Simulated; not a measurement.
# 1T-TaSSe bilayer, like faces together: dipole of the cell against applied field, fitted and tested on a withheld row

System: 1T-TaSSe bilayer, like faces together, 2 Se, 2 Ta and 2 S in the cell. Cell as run: a = 3.393, b = 3.393, c = 27.224 Å, angles 90.0, 90.0, 120.0°, 6 atoms. From the study “1T-TaSSe bilayer (like faces together) in a perpendicular field”.

Method: plane-wave DFT, PBE-D3(BJ), built-in PAW; response to a field along the normal, atoms held. The program's warnings: xc potential rough in thin density. There is no gap over 0.03 eV, with or without the field. The first relaxation ran with spin and lost its moment, and the later runs have none; other magnetic states were not tried. Spin-orbit coupling is left out, which matters for the bands of elements this heavy.

Results; the value marked ? is withheld:

```
applied field (V/Å)  dipole of the cell (e·Å)
               -0.2                   -0.1259
               -0.1                         ?
                  0                   -0.0004
                0.1                    0.0623
                0.2                    0.1250
               0.35                    0.2191
```

**Question.** What dipole of the cell should the row at applied field = -0.1 V/Å hold? Fit a suitable law to the other rows.

**Law.** In a weak field the induced dipole is proportional to the field, so the points should lie on a straight line whose intercept is the permanent dipole. In symbols, p = c0 + c1 F, with dipole of the cell in e·Å.

**Fit.** Least squares on 5 rows: the means are 0.09 for F and 0.05602 for the value; the sums about the means are Sxx = 0.172 and Sxy = 0.107886. So c1 = Sxy/Sxx = 0.627244 and c0 = 0.05602 − c1 × 0.09 = -4.3198e-4.

```
applied field (V/Å)  computed       fit  computed − fit
               -0.2   -0.1259  -0.12588        -0.00002
                  0   -0.0004  -0.00043         0.00003
                0.1    0.0623   0.06229         0.00001
                0.2    0.1250   0.12502        -0.00002
               0.35    0.2191   0.21910         0.00000
```

The slope, 0.627 e Å²/V, is the response of the cell; times 14.40 eV Å it is a polarisability volume α of 9.03 Å³. Over the cell's area of 9.967 Å², 4πα/A = 11.4 Å, which in a slab model is d (1 − 1/ε).

**Prediction.** At applied field = -0.1 V/Å the law predicts -0.06316 e·Å. The computed value is -0.0632 e·Å, within one unit of its last digit of the prediction. The row lies between fitted rows, so this is an interpolation. The miss is of the size of the rounding of the printed values.

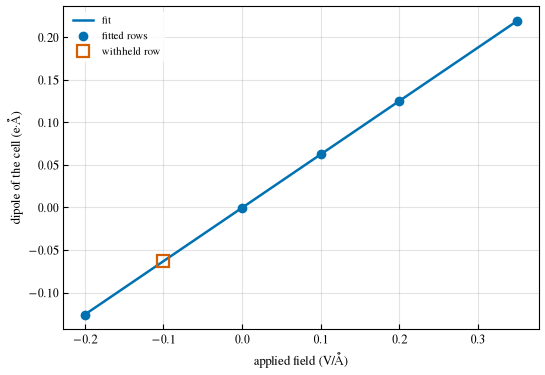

The rows, the fitted law and the withheld row.

Wall times in the study that this comes from, which may hold more runs than are used here (PBE-D3(BJ), TaSeS, 6 atoms, k-mesh 18×18×1, cutoff 420 eV), all on 4 threads of Intel Xeon Platinum 8375C at 2.90GHz (Ice Lake), shared host:

| run | runs | wall time |
| --- | --- | --- |
| SCF, bands and DOS | 2 | 25 to 27 s each |
| SCF and bands | 4 | 13 to 14 s each |

[Logs are printed without paths, hosts, clocks, repeated set-up lines and the standing remarks that a program may print on its own settings, such as how far it seeks lower states.]

[Hosts, paths, dates, database ids (printed as entryN), source tags and the programs' standing remarks are cut or masked in the printed files.]

[Maps of the electrostatic potential energy from the program leave out the sawtooth potential of an applied field or a dipole correction, so their vacuum need not be flat; planar profiles and work functions include it.]
